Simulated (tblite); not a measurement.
# SiHBrClF (SMILES F[SiH](Cl)Br) at GFN2-xTB

What is the energy change on altering one bond length of SiHBrClF at GFN2-xTB? Input form: a Python script.

The results are computed with tblite 0.8.0.

33 further runs of the same task are left out: 33 set aside as unsound or not needed.

### 1 The structure to begin with

SiHBrClF: 5 atoms, total charge 0, spin state singlet. As SMILES, `F[SiH](Cl)Br`. Geometry: relaxed at GFN2-xTB.

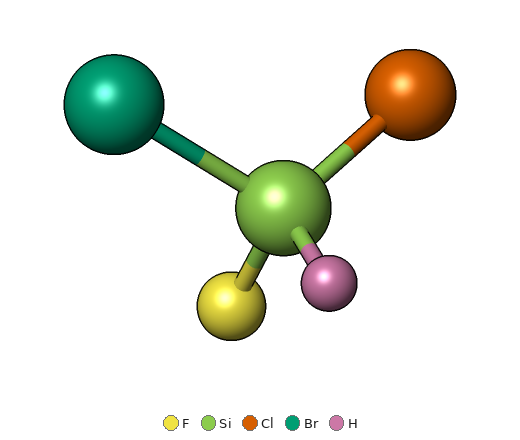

The structure, seen from a chosen angle (fluorine yellow, silicon green, chlorine orange, bromine teal, hydrogen pink).

### 2 Energy and forces at GFN2-xTB

File xtb_job.py:

```python
# GFN2-xTB energy and gradient
import json
import numpy as np
from tblite.interface import Calculator

symbols = ["F", "Si", "Cl", "Br", "H"]
numbers = np.array([9, 14, 17, 35, 1])
positions = np.array([  # bohr
    [-2.652004, 1.317593, 0.593223],
    [0.081655, 0.238786, -0.101800],
    [2.314007, 0.602709, 2.905983],
    [-0.618356, -3.716279, -1.053088],
    [0.874716, 1.557191, -2.344319],
])

calc = Calculator("GFN2-xTB", numbers, positions, charge=0, uhf=0)
calc.set("verbosity", 0)
calc.set("accuracy", 0.1)
calc.add("spin-polarization", 1.0)
sp = calc.singlepoint()

print(f"E(total): {sp.get('energy') * 27.211386:.8f} eV")
eps = np.atleast_2d(sp.get("orbital-energies")) * 27.211386
occ = np.atleast_2d(sp.get("orbital-occupations"))
filled = occ.sum(axis=0) if eps.shape[0] == 1 else occ[0]
homo = np.nonzero(filled > 0.5)[0].max()
print(f"HOMO {eps[0, homo]:.4f} eV")
if homo + 1 < eps.shape[1]:
    print(f"LUMO {eps[0, homo + 1]:.4f} eV, gap {eps[0, homo + 1] - eps[0, homo]:.4f} eV")
mu = sp.get("dipole") * 2.541746
print(f"|mu|: {np.linalg.norm(mu):.4f} D, components " + " ".join(f"{c:.4f}" for c in mu))
q = sp.get("charges")
g = sp.get("gradient")
print("atom     charge      dE/dx        dE/dy        dE/dz   (Eh/bohr)")
for i, s in enumerate(symbols):
    print(f"{s:<2}{i + 1:<3} {q[i]:9.4f} {g[i, 0]:12.7f} {g[i, 1]:12.7f} {g[i, 2]:12.7f}")
print(f"gradient norm {np.linalg.norm(g):.6f} Eh/bohr")
out = {k: np.asarray(sp.get(k)).tolist() for k in ("energy", "gradient", "charges", "dipole", "orbital-energies", "orbital-occupations")}
out.update(symbols=symbols, positions=(positions * 0.529177210903).tolist())
json.dump(out, open("results.json", "w"))
```

Started as:

```console
$ python xtb_job.py
```

The program printed:

```text
E(total): -428.79167710 eV
HOMO -12.2329 eV
LUMO -5.9372 eV, gap 6.2957 eV
|mu|: 4.8902 D, components 2.1648 4.3299 0.6927
atom     charge      dE/dx        dE/dy        dE/dz   (Eh/bohr)
F 1     -0.2454    0.0000424   -0.0000412   -0.0000194
Si2      0.5833    0.0000317    0.0002450   -0.0000179
Cl3     -0.1953   -0.0000188   -0.0000489   -0.0000032
Br4     -0.1133   -0.0000204   -0.0001295    0.0000051
H 5     -0.0294   -0.0000348   -0.0000254    0.0000353
gradient norm 0.000297 Eh/bohr
```

Wall time 0.24 s (1 thread of Intel Xeon at 2.70GHz, shared host).

### 3 The distorted shape at the same level

File job.py:

```python
# GFN2-xTB energy and gradient
import json
import numpy as np
from tblite.interface import Calculator

symbols = ["F", "Si", "Cl", "Br", "H"]
numbers = np.array([9, 14, 17, 35, 1])
positions = np.array([  # bohr
    [-2.301994, 3.295146, 1.068873],
    [0.431664, 2.216339, 0.373850],
    [2.664017, 2.580262, 3.381633],
    [-0.618356, -3.716279, -1.053088],
    [1.224726, 3.534744, -1.868669],
])

xtb = Calculator("GFN2-xTB", numbers, positions, charge=0, uhf=0)
xtb.set("verbosity", 0)
xtb.set("accuracy", 0.1)
xtb.add("spin-polarization", 1.0)
wfn = xtb.singlepoint()

print(f"Total energy: {wfn.get('energy') * 2625.4996:.8f} kJ/mol")
eps = np.atleast_2d(wfn.get("orbital-energies")) * 27.211386
occ = np.atleast_2d(wfn.get("orbital-occupations"))
filled = occ.sum(axis=0) if eps.shape[0] == 1 else occ[0]
homo = np.nonzero(filled > 0.5)[0].max()
print("  MO   occupation   energy/eV")
for i in range(max(0, homo - 4), min(eps.shape[1], homo + 5)):
    print(f"{i + 1:4d} {filled[i]:10.4f} {eps[0, i]:12.4f}")
mu = wfn.get("dipole") * 2.541746
print(f"|mu|: {np.linalg.norm(mu):.4f} D, components " + " ".join(f"{c:.4f}" for c in mu))
q = wfn.get("charges")
g = wfn.get("gradient")
print("atom     charge      dE/dx        dE/dy        dE/dz   (Eh/bohr)")
for i, s in enumerate(symbols):
    print(f"{s:<2}{i + 1:<3} {q[i]:9.4f} {g[i, 0]:12.7f} {g[i, 1]:12.7f} {g[i, 2]:12.7f}")
print(f"gradient norm {np.linalg.norm(g):.6f} Eh/bohr")
out = {k: np.asarray(wfn.get(k)).tolist() for k in ("energy", "gradient", "charges", "dipole", "orbital-energies", "orbital-occupations")}
out.update(symbols=symbols, positions=(positions * 0.529177210903).tolist())
json.dump(out, open("results.json", "w"))
```

Started as:

```console
$ python job.py
```

The program printed:

```text
Total energy: -41174.70861972 kJ/mol
  MO   occupation   energy/eV
   9     1.0000     -13.4930
  10     1.0000     -13.3687
  11     1.0000     -10.9116
  12     1.0000     -10.2175
  13     1.0000     -10.2092
  14     0.0000      -9.2664
  15     0.0000      -6.4114
  16     0.0000      -6.1612
  17     0.0000      -4.2575
|mu|: 5.4598 D, components 2.2530 4.9414 0.5626
atom     charge      dE/dx        dE/dy        dE/dz   (Eh/bohr)
F 1     -0.1942   -0.0003168    0.0029586    0.0006778
Si2      0.5889   -0.0018291    0.0194095   -0.0017096
Cl3     -0.0647    0.0063647    0.0052006    0.0067761
Br4     -0.3765   -0.0063670   -0.0330542   -0.0078526
H 5      0.0464    0.0021482    0.0054855    0.0021084
gradient norm 0.041710 Eh/bohr
```

Wall time 0.16 s (1 thread of Intel Xeon at 2.70GHz, shared host).

### 4 Summary of results

Level: GFN2-xTB.

```
                                                           quantity         value
                                          first shape: total energy  -15.75780 Eh
                                         first shape: dipole moment        4.89 D
                                           first shape: HOMO energy     -12.23 eV
                                           first shape: LUMO energy      -5.94 eV
                                         first shape: HOMO–LUMO gap       6.30 eV
                              first shape: largest force on an atom    0.013 eV/Å
                                      distorted shape: total energy  -15.68262 Eh
                                     distorted shape: dipole moment        5.46 D
                                       distorted shape: HOMO energy     -10.21 eV
                                       distorted shape: LUMO energy      -9.27 eV
                                     distorted shape: HOMO–LUMO gap       0.94 eV
                          distorted shape: largest force on an atom    1.777 eV/Å
energy change with the Si2–Br4 bond stretched from 2.184 to 3.276 Å      2.046 eV
```

With the Si2–Br4 bond stretched from 2.184 to 3.276 Å the energy rises by 2.05 eV (47 kcal/mol). Mulliken charges (distorted shape) run from -0.38 on Br4 to +0.59 on Si2.
